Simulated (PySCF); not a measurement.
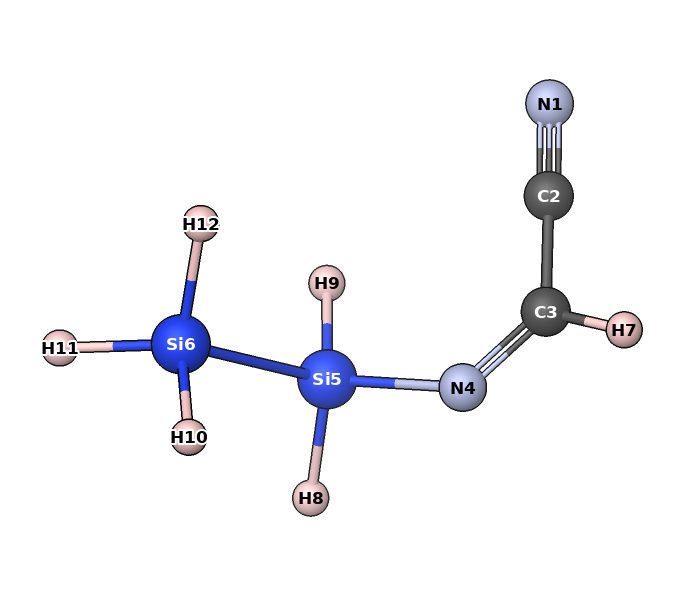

Computed geometry: PBE0-D3(BJ)/def2-SVP optimisation. No frequency run is at hand to confirm it as a minimum. Level of theory: delta-SCF UKS B3LYP, pcX-2 on the ionised atom, pcseg-1 elsewhere, spin-free X2C (PySCF 2.14.0).

Give the core-electron binding energies (to vacuum; p and d levels without spin–orbit splitting) of N1 1s, C2 1s, C3 1s, N4 1s, Si5 1s, Si5 2p, Si6 1s, Si6 2p.

```
atom  level  binding energy (eV)
  N1     1s                405.6
  C2     1s                292.8
  C3     1s                293.3
  N4     1s                404.9
 Si5     1s               1845.5
 Si5     2p                107.3
 Si6     1s               1845.1
 Si6     2p                106.9
```

Cost: the PySCF run behind this (12 atoms in its input) needed 75 s on one thread of Arm Neoverse V1, with a peak memory of 0.7 GiB. The host was shared, so the time is rough.
